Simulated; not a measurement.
## What SrZrO3 (model cell, started as cubic perovskite with Zr in the octahedra) distorts into

Aim: this structure of SrZrO3 (model cell, started as cubic perovskite with Zr in the octahedra) is to be tested for unstable modes, and one is followed downhill.

Program: an electronic-structure code. Level of theory: DFT LDA, scalar-relativistic, plane waves, PAW; PAW set soft_1. Results are calculated unless marked as measured.

The structure was built from a prototype and need not be the compound's stable phase.

### 1. The structure

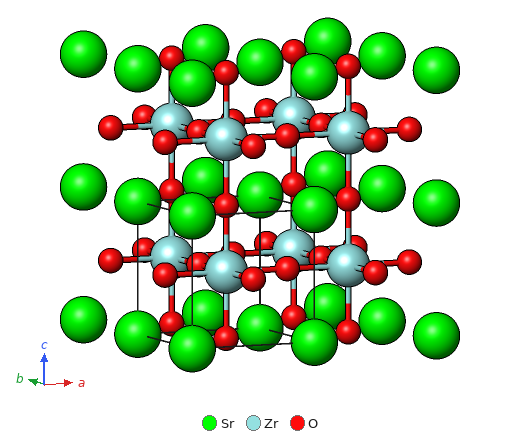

The starting structure, seen slightly off an axis (strontium green, zirconium light teal, oxygen red). 2×2×2 cells are drawn. Some periodic images of atoms are drawn too.

### 2. Phonons on a q mesh

The cell comes from relaxations at this level that are not shown. Stability and thermal properties need the whole zone. Linear response on a 4×4×4 q mesh gives force constants as far as a supercell of that size would, and the tensors from the zone-centre run are typed in so that the long-range dipole term is interpolated apart.

input.yaml reads:

```yaml
crystal:
  lattice:
    - [4.0956561794, 0.0, 0.0]
    - [0.0, 4.0956561794, 0.0]
    - [0.0, 0.0, 4.0956561794]
  atoms:
    - { symbol: Sr, position: [0.0, 0.0, 0.0] }
    - { symbol: Zr, position: [0.5, 0.5, 0.5] }
    - { symbol: O, position: [0.5, 0.5, 0.0] }
    - { symbol: O, position: [0.5, 0.0, 0.5] }
    - { symbol: O, position: [0.0, 0.5, 0.5] }
kpoints:
  mp_grid: { grid: [8, 8, 8] }
hamiltonian:
  xc: lda
  pseudopotentials: { kind: paw, paw: { folder: soft_1 }, xc_functional: pbe }
scf:
  occupations: { method: fixed }
output:
  eigenvalues: true
phonons:
  method: dfpt
  qmesh: [4, 4, 4]
  temperatures: { t_max: 1000, t_step: 50 }
  qpath:
    path:
      - [[0.0, 0.0, 0.0], [0.0, 0.5, 0.0], [0.5, 0.5, 0.0], [0.0, 0.0, 0.0], [0.5, 0.5, 0.5], [0.0, 0.5, 0.0]]
      - [[0.5, 0.5, 0.5], [0.5, 0.5, 0.0]]
    npoints: 10
  non_analytic_term:
    high_frequency_dielectric_tensor: [[4.6136, 0.0, 0.0], [0.0, 4.6136, 0.0], [0.0, 0.0, 4.6136]]
    born_effective_charges:
      - { species: Sr, tensor: [[2.5732, 0.0, 0.0], [0.0, 2.5732, 0.0], [0.0, 0.0, 2.5732]] }
      - { species: Zr, tensor: [[5.9955, 0.0, 0.0], [0.0, 5.9955, 0.0], [0.0, 0.0, 5.9955]] }
      - { species: O, tensor: [[-1.8704, 0.0, 0.0], [0.0, -1.8704, 0.0], [0.0, 0.0, -4.8279]] }
      - { species: O, tensor: [[-1.8704, 0.0, 0.0], [0.0, -4.8279, 0.0], [0.0, 0.0, -1.8704]] }
      - { species: O, tensor: [[-4.8279, 0.0, 0.0], [0.0, -1.8704, 0.0], [0.0, 0.0, -1.8704]] }
    source: "zone-centre run at this cell"
```

Launch:

```
$ dft run input.yaml --threads 4 --pin off --max-ram 16384MiB --backend cpu --events-out ev --progress --plain --runs-dir out
```

Numbers of over 12 decimals in the logs are rounded to 6 here.

Log:

```text
Engine: dft, x86_64-unknown-linux-gnu
Pseudopotentials: kind: paw
Pseudopotential: Sr, paw, valence charge 10, recommended cutoff 420 eV (normal), soft_1/Sr.paw
Pseudopotential: Zr, paw, valence charge 12, recommended cutoff 420 eV (normal), soft_1/Zr.paw
Pseudopotential: O, paw, valence charge 6, recommended cutoff 420 eV (normal), soft_1/O.paw
Functional definition: SPW92
  exchange = slater_x
  correlation = pw_c
Crystal: 5 atoms, lattice volume = 68.702 Å³
Basis set: ecut = 420 eV, 1357 PW (Γ), exchange–correlation on 60×60×60 points (8 copies of the dense FFT grid, shifted against one another)
Bands: 25, of which v1, the nominal top of the filled ones, is band 20 counted from 1 (19 counted from 0)
Symmetry: 48 space group operations
k-points: 35 of 512
Non-local potential: Sr, projectors of the file, l = 0: 3, l = 1: 2, l = 2: 2
Non-local potential: Zr, projectors of the file, l = 0: 3, l = 1: 2, l = 2: 2, l = 3: 1
Non-local potential: O, projectors of the file, l = 0: 2, l = 1: 2, l = 2: 1
PAW form: soft (Blöchl's): semilocal exchange-correlation on the pseudo side does not see the compensation charge
PAW frozen core: Sr, regenerated for the run's functional, and the local potential with it (the file was generated under x = pbe(κ = 0.804, μ = 0.219515), c = pbe(β = 0.066725))
PAW frozen core: Zr, regenerated for the run's functional, and the local potential with it (the file was generated under x = pbe(κ = 0.804, μ = 0.219515), c = pbe(β = 0.066725))
PAW frozen core: O, regenerated for the run's functional, and the local potential with it (the file was generated under x = pbe(κ = 0.804, μ = 0.219515), c = pbe(β = 0.066725))
PAW one-centre angular grid: Sr, 110 points (default); XC on 64 Gauss nodes
PAW one-centre angular grid: Zr, 590 points (default); XC on 64 Gauss nodes
PAW one-centre angular grid: O, 110 points (default); XC on 64 Gauss nodes
Initial density: superposition of atomic densities (chi_scale 0.1, normalization cell, long waves kept (reshape's long-wave potential 0.00 eV rms))
Initial wavefunctions: pseudopotential atomic-orbital guess
Functional: x = slater, c = lda
SCF iter   1: F=—  HF=-9197.177080 eV  |F-HF|=—  |Δ(HF+E_count)|=         —  Δρ=5.65e-2  dr2=1.50e0  ethr=3.10e-3  ⟨swp⟩=5.5  Hψ=4085  notcnv=0  defer=76
preconditioner: auto → Resta (q_TF=auto, 2.493 Å⁻¹)  ε∞=3.7  [insulator: Δε(μ)=2.746 eV  Ē_g=16.310 eV  n_scr=18 (ndim 8)  ℏωp=26.9 eV  f_vac=0.000  ε∞_Penn≈3.7]
SCF iter   2: F=—  HF=-9196.918664 eV  |F-HF|=—  |Δ(HF+E_count)|=   2.58e-1  Δρ=2.56e-2  dr2=4.00e-1  ethr=3.10e-3  ⟨swp⟩=2.9  Hψ=1827  notcnv=0  defer=76
SCF iter   3: F=—  HF=-9196.871099 eV  |F-HF|=—  |Δ(HF+E_count)|=   4.76e-2  Δρ=1.40e-2  dr2=8.63e-2  ethr=9.99e-4  ⟨swp⟩=2.3  Hψ=1480  notcnv=0  defer=90
SCF iter   4: F=—  HF=-9196.856936 eV  |F-HF|=—  |Δ(HF+E_count)|=   1.42e-2  Δρ=2.84e-3  dr2=3.36e-3  ethr=2.16e-4  ⟨swp⟩=2.5  Hψ=1506  notcnv=0  defer=92
SCF iter   5: F=—  HF=-9196.857585 eV  |F-HF|=—  |Δ(HF+E_count)|=   6.49e-4  Δρ=2.73e-4  dr2=3.98e-5  ethr=8.39e-6  ⟨swp⟩=2.0  Hψ=1591  notcnv=0  defer=97
SCF iter   6: F=—  HF=-9196.857603 eV  |F-HF|=—  |Δ(HF+E_count)|=   1.80e-5  Δρ=7.36e-5  dr2=3.73e-6  ethr=9.96e-8  ⟨swp⟩=2.1  Hψ=1446  notcnv=0  defer=89
SCF iter   7: F=—  HF=-9196.857612 eV  |F-HF|=—  |Δ(HF+E_count)|=   8.26e-6  Δρ=1.40e-5  dr2=1.70e-7  ethr=9.32e-9  ⟨swp⟩=2.1  Hψ=1148  notcnv=0  defer=83
SCF iter   8: F=—  HF=-9196.857612 eV  |F-HF|=—  |Δ(HF+E_count)|=   8.15e-9  Δρ=2.43e-6  dr2=3.95e-9  ethr=4.25e-10  ⟨swp⟩=2.2  Hψ=1275  notcnv=0  defer=83
SCF iter   9: F=—  HF=-9196.857612 eV  |F-HF|=—  |Δ(HF+E_count)|=  1.86e-10  Δρ=3.80e-7  dr2=5.63e-11  ethr=9.88e-12  ⟨swp⟩=2.1  Hψ=1489  notcnv=0  defer=83
SCF iter  10: F=-9196.857612 eV  HF=-9196.857612 eV  |F-HF|=3.64e-12  |Δ(HF+E_count)|=  1.82e-11  Δρ=3.92e-8  dr2=8.64e-13  ethr=1.00e-12  ⟨swp⟩=15.2  Hψ=6272  notcnv=0
SCF 1 converged in 10 iterations: F = -9196.857612 eV  dr2 = 8.64e-13
  greatest PAW one-centre occupation: 0.995 electrons in one spin orbital (limit 2), on the Zr atom at site 1 (counted from 0), in its partial waves of l = 0
NSCF: frozen V_eff on 35 k-points
NSCF: frozen V_eff on 125 k-points
DFPT response loops at q = (0, 0, 0) (fractional): preconditioner auto → none (the input reference at scf.mixing.eps_inf says where Resta's filter doesn't serve); β = 0.50; Broyden in place of MSR1
NSCF: frozen V_eff on 400 k-points
DFPT response loops at q = (0, 0, 0.25) (fractional): preconditioner auto → Resta (q_TF=auto, 2.493 Å⁻¹)  ε∞=4.2 (no band partly filled); β = 1.00, the filter's whole step (`scf.mixing.beta` (0.50) is not read by the response loops at its default; to damp them type it under 1.00, their step now; it binds the ground state too); Broyden in place of MSR1
NSCF: frozen V_eff on 250 k-points
DFPT response loops at q = (0, 0, -0.5) (fractional): mixed as the last ones told, above
NSCF: frozen V_eff on 640 k-points
DFPT response loops at q = (0, 0.25, 0.25) (fractional): mixed as the last ones told, above
NSCF: frozen V_eff on 400 k-points
DFPT response loops at q = (0, 0.25, -0.5) (fractional): mixed as the last ones told, above
NSCF: frozen V_eff on 250 k-points
DFPT response loops at q = (0, -0.5, -0.5) (fractional): mixed as the last ones told, above
NSCF: frozen V_eff on 1024 k-points
DFPT response loops at q = (0.25, 0.25, 0.25) (fractional): preconditioner auto → none (the input reference at scf.mixing.eps_inf says where Resta's filter doesn't serve); β = 0.50; Broyden in place of MSR1
NSCF: frozen V_eff on 640 k-points
DFPT response loops at q = (0.25, 0.25, -0.5) (fractional): preconditioner auto → Resta (q_TF=auto, 2.493 Å⁻¹)  ε∞=4.2 (no band partly filled); β = 1.00, the filter's whole step (`scf.mixing.beta` (0.50) is not read by the response loops at its default; to damp them type it under 1.00, their step now; it binds the ground state too); Broyden in place of MSR1
NSCF: frozen V_eff on 400 k-points
DFPT response loops at q = (0.25, -0.5, -0.5) (fractional): mixed as the last ones told, above
NSCF: frozen V_eff on 250 k-points
DFPT response loops at q = (-0.5, -0.5, -0.5) (fractional): preconditioner auto → none (the input reference at scf.mixing.eps_inf says where Resta's filter doesn't serve); β = 0.50; Broyden in place of MSR1
SCF converged after 10 iterations
Free energy (F): -9196.857612 eV
Harris-Foulkes:  -9196.857612 eV  (|F-HF|=3.64e-12)
Internal energy: -9196.857612 eV  (E = F + TS)
E sigma→0 (E₀):  -9196.857612 eV
Fermi energy:    9.115128 eV
--- Per-component energies (eV) ---
  E_band       = -163.403113
  E_kinetic    = 1057.759765
  E_local      = -2245.298512  (includes V_loc(G=0)·N_el)
  E_nonlocal   = 476.047066
  E_hartree    = 718.547603
  E_xc         = -541.985068
  E_vxc        = -614.340686  (∫ρ·V_xc dr)
  E_paw        = -5906.176364  (= ΣΔE_a)
  E_vpaw       = -274.668264  (= ΣTr[D̂ρ^β])
  E_aug_tail   = 0.002331  (compensation charges beyond the density's cutoff)
  E_ewald      = -2756.709732
  E_core_change = 0.955299  (= ΣΔE_core)
  E_smearing   = -0.000000  (= −TS)
  E_closure    = 0.000000  (closes the sum)
  Σ components = -9196.857612   (vs F -9196.857612, Δ=0.00e0)
--- Band table (eV; the first three rows and the last of 35) ---
  k-point 0: bands = [... 16 lower, 8.0471, 8.8935, 8.8935, 8.8935, 12.4444, 12.4444, 12.4444, 13.7462, ... 1 higher]
  k-point 1: bands = [... 16 lower, 7.9294, 8.3630, 8.8547, 8.8547, 12.5036, 12.8305, 12.8305, 14.0813, ... 1 higher]
  k-point 2: bands = [... 16 lower, 7.5511, 7.6705, 8.8007, 8.8007, 12.6594, 13.7390, 13.7390, 14.6915, ... 1 higher]
  k-point 34: bands = [... 16 lower, 5.5662, 9.1151, 9.1151, 9.1151, 15.2975, 15.2975, 15.2975, 16.6864, ... 1 higher]
--- Phonons (Γ-DFPT): 4 representative perturbations + reference (Σ response iterations 12) ---
  ASR residual: 5.887e-5 → 0.000e0 eV/Å²; symmetrization residual: 1.669e-6 eV/Å²
  ASR residual per site (eV/Å²): 5.89e-5 2.29e-5 9.25e-6 9.25e-6 9.25e-6
  Γ frequencies (cm⁻¹): -95.58 -95.58 -95.58 0.00 0.00 0.00 54.28 54.28 54.28 192.11 192.11 192.11 593.34 593.34 593.34
--- Phonons (arbitrary-q DFPT): 10 irreducible q on the 4×4×4 mesh ---
  q = [0.0000, 0.0000, 0.0000] (star 1, of the zone-centre solve; hermiticity 1.83e-7, symmetrization 8.20e-14): -95.58 -95.58 -95.58 -0.00 -0.00 0.00 54.28 54.28 54.28 192.11 192.11 192.11 593.34 593.34 593.34
  q = [0.0000, 0.0000, 0.2500] (star 6, 9 solved perturbations in 1560 linear systems a pass and spin channel, the states on 200 of 512 k-point pairs; hermiticity 1.54e-7, symmetrization 6.78e-14): -64.30 -64.30 38.07 38.07 102.81 115.30 137.30 137.30 176.99 196.32 196.32 373.67 590.08 590.08 797.67
  q = [0.0000, 0.0000, -0.5000] (star 3, 9 solved perturbations in 975 linear systems a pass and spin channel, the states on 125 of 512 k-point pairs; hermiticity 1.55e-7, symmetrization 3.34e-14): 26.72 26.72 38.48 38.48 131.72 140.91 159.03 159.03 214.84 222.77 222.77 410.76 586.52 586.52 805.10
  q = [0.0000, 0.2500, 0.2500] (star 12, 9 solved perturbations in 2460 linear systems a pass and spin channel, the states on 320 of 512 k-point pairs; hermiticity 1.27e-7, symmetrization 7.90e-15): -104.72 -60.57 -18.86 68.79 108.37 137.99 160.70 166.25 197.46 244.67 286.05 374.84 586.90 623.86 818.51
  q = [0.0000, 0.2500, -0.5000] (star 12, 15 solved perturbations on 200 of 512 k-point pairs; hermiticity 1.38e-7, symmetrization 2.24e-14): -122.84 -31.76 -22.43 46.31 121.59 149.88 182.68 184.27 222.45 290.62 310.14 399.41 583.43 629.06 829.48
  q = [0.0000, -0.5000, -0.5000] (star 3, 9 solved perturbations in 975 linear systems a pass and spin channel, the states on 125 of 512 k-point pairs; hermiticity 9.09e-8, symmetrization 1.57e-14): -182.87 -65.96 -65.96 59.68 136.69 179.82 179.82 222.18 222.18 361.70 361.70 373.75 580.07 642.87 847.32
  q = [0.2500, 0.2500, 0.2500] (star 8, 4 solved perturbations in 1376 linear systems a pass and spin channel, the states on 512 of 512 k-point pairs; hermiticity 1.36e-7, symmetrization 5.84e-14): -118.02 -89.47 -89.47 49.01 49.01 74.02 229.97 237.53 237.53 294.58 294.58 372.02 619.52 619.52 837.26
  q = [0.2500, 0.2500, -0.5000] (star 12, 9 solved perturbations in 2460 linear systems a pass and spin channel, the states on 320 of 512 k-point pairs; hermiticity 1.28e-7, symmetrization 4.56e-14): -140.72 -105.90 -90.03 42.47 43.28 75.39 231.75 249.43 298.73 312.01 314.64 388.22 615.13 629.30 848.85
  q = [0.2500, -0.5000, -0.5000] (star 6, 9 solved perturbations in 1560 linear systems a pass and spin channel, the states on 200 of 512 k-point pairs; hermiticity 1.34e-7, symmetrization 1.50e-14): -188.74 -128.02 -128.02 54.90 54.90 59.07 247.14 297.18 297.18 356.89 356.89 363.31 616.43 637.58 863.31
  q = [-0.5000, -0.5000, -0.5000] (star 1, 4 solved perturbations in 350 linear systems a pass and spin channel, the states on 125 of 512 k-point pairs; hermiticity 2.43e-9, symmetrization 9.85e-14): -194.57 -194.57 -194.57 54.37 54.37 54.37 325.96 325.96 325.96 352.47 352.47 352.47 632.18 632.18 876.05
  sum rule: each row above includes the acoustic sum rule's correction from the zone centre's row sums; it moved no ω² by more than (0.43 cm⁻¹)²
  mesh force constants: q→R imaginary residual 1.29e-18; ASR residual 5.887e-5 → 0.000e0 eV/Å²; symmetrization residual 1.776e-14 eV/Å²
  interpolated dispersion: 63 rows × 15 modes
  density of states and harmonic sums: on the 16×16×16 q-mesh, interpolated from the force constants of a 4×4×4 supercell (with the dipole–dipole term of supplied tensors)
  largest difference from the sums on the solved wave vectors: F 4.87e-2 eV, S 6.63e-5 and C_V 1.78e-5 eV/K
  zero-point energy: 0.242331 eV/cell   skipped modes (ω ≤ 0): 425, of them read as no rigid motion or as one in doubt: 422 (2.608e0 modes/cell left out, lowest -194.57 cm⁻¹)   left out of the sums: 1.74e-1 of the cell's modes: C_V's classical limit lies that fraction below 3 k_B per atom; for a crystal, a wire or a layer, F and S can be off by more, and a phonons.interpolated_qmesh denser along its periods is the remedy for the sampling
```

The job ended after 4.6 min (4 threads of Intel Xeon 6975P-C (Granite Rapids), shared host; peak memory 2.2 GiB).

Numbers from this step:

| Quantity | Value |
| --- | --- |
| gap on the k-mesh | 3.329 eV |
| volume per atom | 13.74 Å³ |
| sum-rule residual before enforcement | 5.89e-5 eV/Å² |
| lowest frequency on the path | -194.6 cm⁻¹ |
| point group | m-3m |
| highest frequency on the path or at a solved wavevector | 876.0 cm⁻¹ |
| highest optical mode at the zone centre (no LO-TO term) | 593.3 cm⁻¹ |
| lowest optical zone-centre mode | -95.58 cm⁻¹ |
| lowest mode on the q mesh (acoustic modes at Γ apart) | -194.6 cm⁻¹ |

Frequencies (cm⁻¹) solved at each irreducible wavevector; negative means imaginary. Frequencies by wavevector, by row:

| q in reciprocal lattice units | star | mode 1 | mode 2 | mode 3 | mode 4 | mode 13 | mode 14 | mode 15 |
| --- | --- | --- | --- | --- | --- | --- | --- | --- |
| 0 0 0 | 1 | -95.6 | -95.6 | -95.6 | 0 | 593.3 | 593.3 | 593.3 |
| 0 0 0.25 | 6 | -64.3 | -64.3 | 38.1 | 38.1 | 590.1 | 590.1 | 797.7 |
| 0 0 -0.5 | 3 | 26.7 | 26.7 | 38.5 | 38.5 | 586.5 | 586.5 | 805.1 |
| 0 0.25 0.25 | 12 | -104.7 | -60.6 | -18.9 | 68.8 | 586.9 | 623.9 | 818.5 |
| 0 0.25 -0.5 | 12 | -122.8 | -31.8 | -22.4 | 46.3 | 583.4 | 629.1 | 829.5 |
| 0 -0.5 -0.5 | 3 | -182.9 | -66 | -66 | 59.7 | 580.1 | 642.9 | 847.3 |
| 0.25 0.25 0.25 | 8 | -118 | -89.5 | -89.5 | 49 | 619.5 | 619.5 | 837.3 |
| 0.25 0.25 -0.5 | 12 | -140.7 | -105.9 | -90 | 42.5 | 615.1 | 629.3 | 848.9 |
| 0.25 -0.5 -0.5 | 6 | -188.7 | -128 | -128 | 54.9 | 616.4 | 637.6 | 863.3 |
| -0.5 -0.5 -0.5 | 1 | -194.6 | -194.6 | -194.6 | 54.4 | 632.2 | 632.2 | 876 |

Interpolated from a 4×4×4 q mesh, with the LO-TO term (at Γ the limit along the path; where Γ stands inside the path, tables give the limit on arrival). The phonon branches at the labelled points (cm⁻¹):

```
    point  branch 1  branch 2  branch 3  branch 4  branch 12  branch 13  branch 14  branch 15
        Γ       -96       -96         0         0        340        593        593        785
        X        27        27        38        38        411        586        586        805
        M      -183       -66       -66        60        374        580        643        847
        Γ       -96       -96         0         0        340        593        593        785
        R      -195      -195      -195        54        352        632        632        876
        X        27        27        38        38        411        586        586        805
jump to R      -195      -195      -195        54        352        632        632        876
        M      -183       -66       -66        60        374        580        643        847
```

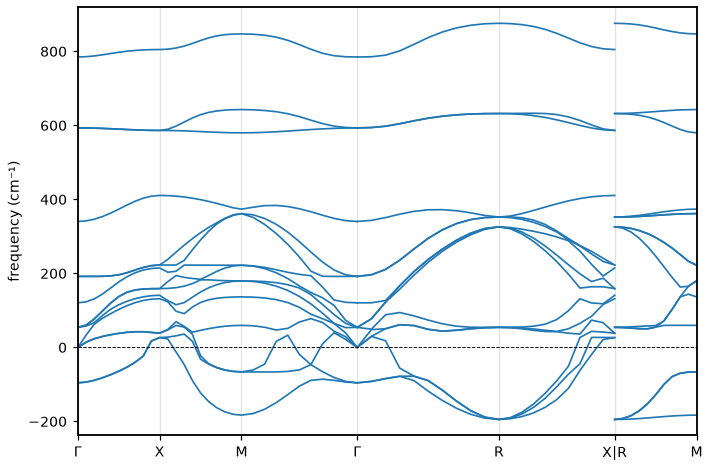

Phonon branches along the path.

Symmetry leaves 10 wavevectors to solve. The lowest mode among them, the acoustic zeros apart, lies at q = (-0.5, -0.5, -0.5) and is imaginary, 194.6i cm⁻¹, so the energy falls along it.

### 3. The mode frozen in, largest atomic shift 0 Å

The mode followed lies at q = (0.25, -0.5, -0.5) with frequency 188.7i cm⁻¹, one of the unstable modes though not the softest. At small amplitude the distorted cell has space group no. 140 by a symmetry search on the positions. The undistorted cell that holds it gives the zero of energy on the same k mesh.

System of this step: SrZrO3 (model cell, started as cubic perovskite with Zr in the octahedra). Symmetry: Pm-3m, No. 221, cubic system. The conventional cell has a = 4.096 Å, b = 4.096 Å, c = 4.096 Å, α = 90.00°, β = 90.00°, γ = 90.00°. Sr has 12 O at 2.90 Å nearest. Zr has 6 O at 2.05 Å nearest. Nearest to O lie 2 Zr at 2.05 Å and 4 Sr at 2.90 Å. Nearest to O lie 2 Zr at 2.05 Å and 4 Sr at 2.90 Å. Farther neighbours and most contacts between anions are not listed.

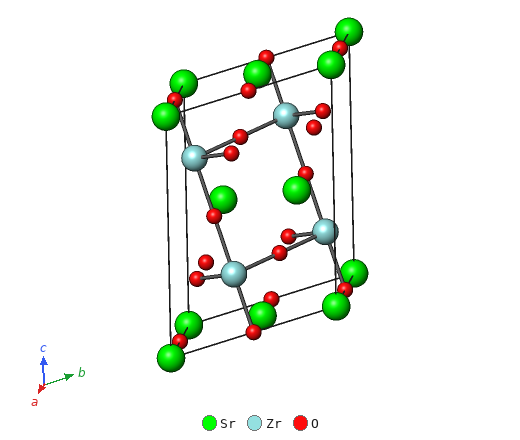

The cell of this step (strontium green, zirconium light teal, oxygen red). Some periodic images of atoms are drawn too.

input.yaml reads:

```yaml
crystal:
  lattice:
    - [0.0, -4.0956561794, -4.0956561794]
    - [0.0, -4.0956561794, 4.0956561794]
    - [-8.1913123588, -4.0956561794, 0.0]
  atoms:
    - { symbol: Sr, position: [0.75, 0.75, 0.5] }
    - { symbol: Sr, position: [0.25, 0.25, 0.5] }
    - { symbol: Sr, position: [0.5, 0.5, 0.0] }
    - { symbol: Sr, position: [0.0, 0.0, 0.0] }
    - { symbol: Zr, position: [0.375, 0.875, 0.25] }
    - { symbol: Zr, position: [0.875, 0.375, 0.25] }
    - { symbol: Zr, position: [0.125, 0.625, 0.75] }
    - { symbol: Zr, position: [0.625, 0.125, 0.75] }
    - { symbol: O, position: [0.625, 0.625, 0.25] }
    - { symbol: O, position: [0.125, 0.125, 0.25] }
    - { symbol: O, position: [0.375, 0.375, 0.75] }
    - { symbol: O, position: [0.875, 0.875, 0.75] }
    - { symbol: O, position: [0.625, 0.125, 0.25] }
    - { symbol: O, position: [0.125, 0.625, 0.25] }
    - { symbol: O, position: [0.375, 0.875, 0.75] }
    - { symbol: O, position: [0.875, 0.375, 0.75] }
    - { symbol: O, position: [0.25, 0.75, 0.5] }
    - { symbol: O, position: [0.75, 0.25, 0.5] }
    - { symbol: O, position: [0.0, 0.5, 0.0] }
    - { symbol: O, position: [0.5, 0.0, 0.0] }
kpoints:
  mp_grid: { grid: [4, 4, 4] }
hamiltonian:
  xc: lda
  pseudopotentials: { kind: paw, paw: { folder: soft_1 }, xc_functional: pbe }
scf:
  occupations: { method: gaussian, width: 0.02 }
output:
  forces: true
  stress: true
  eigenvalues: true
```

Log:

```text
[...]
Crystal: 20 atoms, lattice volume = 274.809 Å³
Basis set: ecut = 420 eV, 5395 PW (Γ)
Bands: 100, of which v1, the nominal top of the filled ones, is band 80 counted from 1 (79 counted from 0)
Symmetry: 64 space group operations
[...]
k-points: 13 of 64
[...]
k-point 0: bands = [... 76 lower, 8.8936, 8.8936, 9.0779, 9.0779, 12.4444, 12.4444, 12.4444, 12.9238, ... 9 higher]
  k-point 1: bands = [... 76 lower, 8.9528, 8.9528, 9.0518, 9.1045, 12.5035, 12.8304, 12.8304, 12.8395, ... 9 higher]
  k-point 2: bands = [... 76 lower, 9.0409, 9.1152, 9.1152, 9.1154, 12.6593, 12.6593, 13.7390, 13.7390, ... 9 higher]
  k-point 12: bands = [... 76 lower, 8.6891, 8.6891, 8.9276, 8.9276, 13.2700, 13.2700, 14.8667, 14.8667, ... 9 higher]
[key lines of the parts left out:]
SCF converged after 10 iterations
Free energy (F): -36787.429987 eV
Fermi energy:    10.779832 eV
P = ⅓ Tr σ = -0.0018 GPa (-0.018 kbar)
```

Wall time 4.2 s (4 threads); peak memory 1 GiB; 15 s of CPU time.

This step gave:

| Property | Result |
| --- | --- |
| pressure | -0.001849 GPa |
| energy from the undistorted cell | 0 meV/atom |

At this level the gap is 3.33 eV on the k-mesh of the self-consistent run, which can miss the band edges.

(Continued in part 2 of 3.)

[Logs are printed without paths, hosts, clocks, repeated set-up lines and the standing remarks that a program may print on its own settings, such as how far it seeks lower states.]

[Hosts, paths, dates, database ids (printed as entryN), source tags and the programs' standing remarks are cut or masked in the printed files.]
